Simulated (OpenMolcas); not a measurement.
# C5H8 (spiropentane): CCSD(T)/ANO-XS-MB (DKH2)

What is the energy change on altering one bond length of C5H8 (spiropentane) at CCSD(T)/ANO-XS-MB (DKH2)? 

The calculation is run with OpenMolcas 26.06.

## (1) The system as given

C5H8 has 13 atoms, charge 0, and is taken as a singlet. SMILES: `C1CC12CC2`. The shape is that of a GFN2-xTB optimisation.

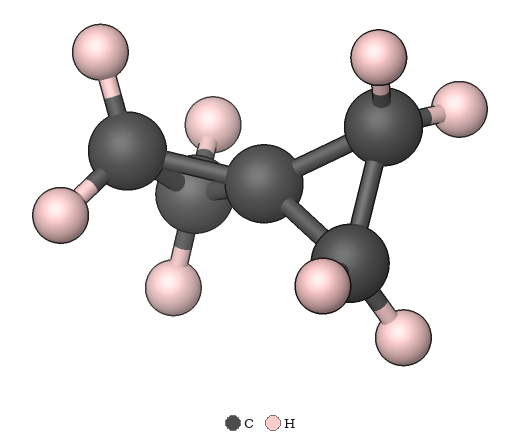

The structure, seen from a chosen angle (carbon dark grey, hydrogen pink).

## (2) A single-point energy at CCSD(T)/ANO-XS-MB (DKH2)

job.inp

```
&GATEWAY
Coord
13
angstrom
C       -0.633700       0.282750       1.305530
C       -1.021880      -0.941280       0.503550
C        0.000380       0.000530       0.000490
C        1.368010      -0.070480      -0.555690
C        0.288030       0.729290      -1.252960
H       -0.053790       0.139370       2.206240
H       -1.344250       1.094330       1.371890
H       -1.993700      -0.953040       0.030880
H       -0.703750      -1.909020       0.863870
H        1.693820      -0.993430      -1.013800
H        2.160250       0.469120      -0.056700
H       -0.112210       0.344250      -2.180120
H        0.352800       1.807610      -1.223180
Basis=ANO-XS-MB
Group=NoSym
&SEWARD
Relativistic=R02E00
&SCF
PrOrbitals=1 1
&RASSCF
FileOrb=$Project.ScfOrb
Spin=1
Nactel=0 0 0
Inactive=19
Ras2=0
OutOrbitals=Canonical
OrbListing=Nothing
&MOTRA
JobIph
Frozen=5
&CCSDT
CCT
Triples=2
Iterations=50
Extrapolation=5 4
```

The run is started by

```bash
$ export MOLCAS_MEM=1860
$ pymolcas job.inp > job.log
```

Standard output:

```text
--- Start Module: gateway ---
[...]
--- Stop Module: gateway /rc=_RC_ALL_IS_WELL_ ---
[...]
      Basis functions           33
[...]
       Convergence after   9 Iterations
[...]
::    Total SCF energy                               -193.4078949050
[...]
      Total spin, S                                     0.0000000000
[...]
      Number of active orbitals                  0
[...]
      Spin quantum number                      0.0
[...]
      Active orbitals                            0
[...]
      Number of CSFs                             1
[...]
      Number of root(s) required                 1
[...]
      Convergence after  4 iterations
[...]
      Natural orbitals and occupation numbers for root  1
      ************************************************************************************************************************
      *                                                    Final results                                                     *
      ************************************************************************************************************************
[...]
::    RASSCF root number  1 Total energy:   -193.40789490
[...]
      Total electronic charge=   38.000000
      Total            charge=   -0.000000
[...]
      Dipole Moment (debye):
      Origin of the operator (angstrom)=    0.0001    0.0001    0.0001
                   X= -9.1984E-04               Y= -5.2891E-04               Z= -7.6505E-04           Total=  1.3081E-03
      Quadrupole Moment (debye*angstrom):
[...]
--- Start Module: motra ---
[...]
      *** WARNING: Default frozen orbitals is overwritten by user input.
      *** Default values:   5
[...]
--- Stop Module: motra /rc=_RC_ALL_IS_WELL_ ---
--- Start Module: ccsdt ---
[...]
      Convergence after                    12  Iterations
      Total energy (diff) :    -193.70052917      -0.00000009
[...]
 METHOD                       : CCSD+T(CCSD)+<T3(1)WT1> = CCSD(T)
[...]
       CCSD     =      -193.7005291737305
[...]
--- Stop Module: ccsdt /rc=_RC_ALL_IS_WELL_ ---
[...]
```

Wall time 3.6 s (1 thread of Arm Neoverse V1, shared host); peak memory 0.37 GiB.

## (3) The distorted shape

job.inp

```
>>> EXPORT MOLCAS_PRINT=2
&GATEWAY
Coord
13
angstrom
C       -0.147793       0.288630       1.541864
C       -0.535973      -0.935400       0.739884
C        0.486287       0.006410       0.236824
C        1.853917      -0.064600      -0.319356
C        0.773937       0.735170      -1.016626
H        0.432117       0.145250       2.442574
H       -0.858343       1.100210       1.608224
H       -1.993700      -0.953040       0.030880
H       -0.217843      -1.903140       1.100204
H        2.179727      -0.987550      -0.777466
H        2.646157       0.475000       0.179634
H        0.373697       0.350130      -1.943786
H        0.838707       1.813490      -0.986846
Basis=ANO-XS-MB
Group=NoSym
&SEWARD
Relativistic=R02E00
&SCF
PrOrbitals=1 1
&RASSCF
FileOrb=$Project.ScfOrb
Spin=1
Nactel=0 0 0
Inactive=19
Ras2=0
OutOrbitals=Canonical
OrbListing=Nothing
&MOTRA
JobIph
Frozen=5
&CCSDT
CCT
Triples=2
Iterations=50
Extrapolation=5 4
```

The run is started by

```bash
$ export MOLCAS_MEM=1860
$ pymolcas job.inp > job.log
```

Standard output:

```text
--- Start Module: gateway ---
[...]
--- Stop Module: gateway /rc=_RC_ALL_IS_WELL_ ---
[...]
      Basis functions           33
[...]
       Convergence after   9 Iterations
[...]
::    Total SCF energy                               -193.3469039977
[...]
      Total spin, S                                     0.0000000000
[...]
      Number of active orbitals                  0
[...]
      Spin quantum number                      0.0
[...]
      Active orbitals                            0
[...]
      Number of CSFs                             1
[...]
      Number of root(s) required                 1
[...]
      Convergence after  4 iterations
[...]
      Natural orbitals and occupation numbers for root  1
      ************************************************************************************************************************
      *                                                    Final results                                                     *
      ************************************************************************************************************************
[...]
::    RASSCF root number  1 Total energy:   -193.34690400
[...]
      Total electronic charge=   38.000000
      Total            charge=   -0.000000
[...]
      Dipole Moment (debye):
      Origin of the operator (angstrom)=    0.4788    0.0059    0.2330
                   X= -5.5417E-01               Y= -1.2989E-01               Z= -1.9727E-01           Total=  6.0241E-01
      Quadrupole Moment (debye*angstrom):
[...]
--- Start Module: motra ---
[...]
      *** WARNING: Default frozen orbitals is overwritten by user input.
      *** Default values:   5
[...]
--- Stop Module: motra /rc=_RC_ALL_IS_WELL_ ---
--- Start Module: ccsdt ---
[...]
      Convergence after                    14  Iterations
      Total energy (diff) :    -193.66215759      -0.00000002
[...]
 METHOD                       : CCSD+T(CCSD)+<T3(1)WT1> = CCSD(T)
[...]
       CCSD     =      -193.6621575928175
[...]
--- Stop Module: ccsdt /rc=_RC_ALL_IS_WELL_ ---
[...]
```

Wall time 3.6 s (1 thread of Arm Neoverse V1, shared host); peak memory 0.37 GiB.

## (4) Results

Level: CCSD(T)/ANO-XS-MB (DKH2), 5 core orbitals frozen.

| quantity | value |
| --- | --- |
| first shape: total energy | -193.70353 Eh |
| first shape: dipole moment (mean-field density) | 0.00 D |
| first shape: HOMO energy (Hartree–Fock orbitals) | -13.77 eV |
| first shape: LUMO energy (Hartree–Fock orbitals) | 6.84 eV |
| first shape: HOMO–LUMO gap (Hartree–Fock orbitals) | 20.61 eV |
| first shape: correlation energy (5 core orbitals frozen) | -295.6 mEh |
| first shape: (T) correction | -3.00 mEh |
| distorted shape: total energy | -193.66575 Eh |
| distorted shape: dipole moment (mean-field density) | 0.60 D |
| distorted shape: HOMO energy (Hartree–Fock orbitals) | -12.78 eV |
| distorted shape: LUMO energy (Hartree–Fock orbitals) | 3.78 eV |
| distorted shape: HOMO–LUMO gap (Hartree–Fock orbitals) | 16.56 eV |
| distorted shape: correlation energy (5 core orbitals frozen) | -318.8 mEh |
| distorted shape: (T) correction | -3.59 mEh |
| energy change with the C2–H8 bond stretched from 1.081 to 1.621 Å | 1.028 eV |

In words: With the C2–H8 bond stretched from 1.081 to 1.621 Å the energy rises by 1.03 eV (99 kJ/mol). The first shape isn't relaxed at this level, so the change isn't measured from a minimum. The minimal basis adds a large error of its own. Mulliken charges (first shape) of the mean-field density run from -0.51 on C2 to +0.27 on H11; they depend strongly on the basis. The triples (first shape) make up 1.0 % of the correlation energy. Mulliken charges (distorted shape) of the mean-field density run from -0.53 on C1 to +0.26 on H11. The triples (distorted shape) make up 1.1 % of the correlation energy.
